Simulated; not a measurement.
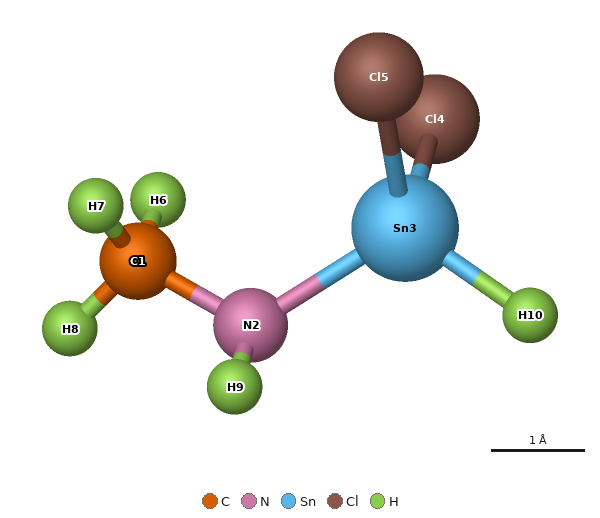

The structure (ball-and-stick view, seen at a tilt; atoms are numbered from 1 in the order of the input). Sticks mark near contacts.

**Two runs on CH₅Cl₂NSn**

System: CH₅Cl₂NSn, SMILES C[NH][SnH]([Cl])[Cl].
Method of run 1: RKS PBE0-D4/def2-TZVPP.

The geometry comes from this level: PBE0-D4/def2-TZVP. Text and figures count atoms from 1; the logs count them from 0 in places.

**The input, run 1**
```yaml
crystal:
  periodic: [false, false, false]
  atoms:
    - {symbol: C, position_ang: [-0.820558, -0.722803, 1.006107]}
    - {symbol: N, position_ang: [0.537969, -0.355118, 0.631975]}
    - {symbol: Sn, position_ang: [0.847611, 0.627720, -1.077571]}
    - {symbol: Cl, position_ang: [-0.132596, -0.682383, -2.710968]}
    - {symbol: Cl, position_ang: [-0.323398, 2.642946, -1.139966]}
    - {symbol: H, position_ang: [-1.311621, -1.210688, 0.161577]}
    - {symbol: H, position_ang: [-1.446641, 0.121464, 1.319062]}
    - {symbol: H, position_ang: [-0.790258, -1.448422, 1.823711]}
    - {symbol: H, position_ang: [1.042427, 0.053033, 1.408235]}
    - {symbol: H, position_ang: [2.480065, 0.923052, -1.419163]}
basis:
  gaussian: {orbitals: def2-TZVPP}
hamiltonian: {xc: pbe0, dispersion: d4}
output: {orbitals: {seedname: orbitals}}
```

Hardware: 4 CPU threads, shared host.

**Output (run 1)**
```
Functional definition: PBE0
  parameter a = 0.25
  parameter kappa = 0.804
  parameter beta = 0.06672455060314922
  exchange = (1 - a)*pbe_x(kappa = kappa, mu = beta*pi^2/3) + a*exact_x
  correlation = pbe_c(beta = beta)
1741 factors; their error is unknown
mean field evaluation 1: about -33469.9935 eV, gradient 6.3e1 eV
mean field evaluation 2: about -33445.0399 eV, gradient 1.1e2 eV
mean field evaluation 4: about -33478.2199 eV, gradient 7.2e0 eV
mean field evaluation 8: about -33478.3240 eV, gradient 1.5e-1 eV
mean field evaluation 16: about -33478.4554 eV, gradient 4.0e-4 eV
mean field -33478.45537873 eV, -1230.3105426563 hartree, gradient 7.5e-5 eV, S^2 0.000000; 0 other end points of the search recorded, 0 dependent functions left out
reference -33478.45541551 eV, -1230.3105440080 hartree; 37, 37 occupied and 229, 229 virtual orbitals, 1741 factors
Total energy: -33478.69702198 eV, -1230.3194228818 hartree
```

The input of run 2 differs as follows (lines with − go, lines with + come):
```diff
-  gaussian: {orbitals: def2-TZVPP}
+  gaussian: {orbitals: "def2-QZVPP.json"}
```

What does this change do to the results?

The total energy of run 2 is 22.2 kcal/mol lower, which measures the change of settings and not a stability. The LUMO goes from −1.35 to −1.42 eV. The basis functions go from 266 to 486.

**Output (run 2)**
```
Functional definition: PBE0
  parameter a = 0.25
  parameter kappa = 0.804
  parameter beta = 0.06672455060314922
  exchange = (1 - a)*pbe_x(kappa = kappa, mu = beta*pi^2/3) + a*exact_x
  correlation = pbe_c(beta = beta)
1857 factors; their error is unknown
mean field evaluation 1: about -33470.2528 eV, gradient 6.6e1 eV
mean field evaluation 2: about -33441.0844 eV, gradient 1.2e2 eV
mean field evaluation 4: about -33479.2081 eV, gradient 7.9e0 eV
mean field evaluation 8: about -33479.3285 eV, gradient 2.0e-1 eV
mean field evaluation 16: about -33479.4180 eV, gradient 2.8e-4 eV
mean field -33479.41797069 eV, -1230.3459172582 hartree, gradient 8.4e-5 eV, S^2 0.000000; 0 other end points of the search recorded, 0 dependent functions left out
reference -33479.41801087 eV, -1230.3459187349 hartree; 37, 37 occupied and 449, 449 virtual orbitals, 1857 factors
Total energy: -33479.65961733 eV, -1230.3547976087 hartree
```

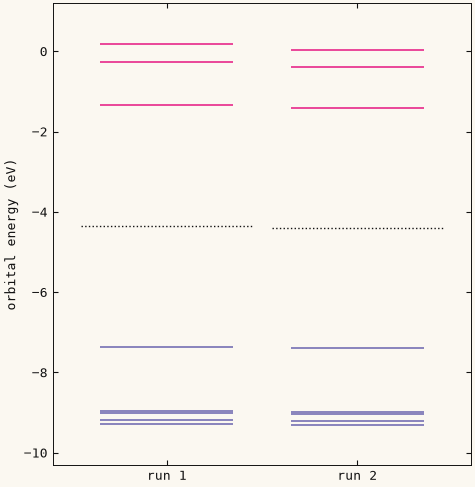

The five highest filled and three lowest empty orbital energies of the two runs; the dotted lines part filled from empty levels. The HOMO–LUMO gap is 6.02 eV in run 1 and 5.98 eV in run 2.

**The two runs side by side**

| quantity | run 1 | run 2 |
| --- | --- | --- |
| outcome | converged | converged |
| total energy (hartree) | −1230.319423 | −1230.354798 |
| HOMO (eV) | −7.37 | −7.40 |
| LUMO (eV) | −1.35 | −1.42 |
| basis functions | 266 | 486 |
| wall time (shared host) | 2.4 s | 6.5 s |
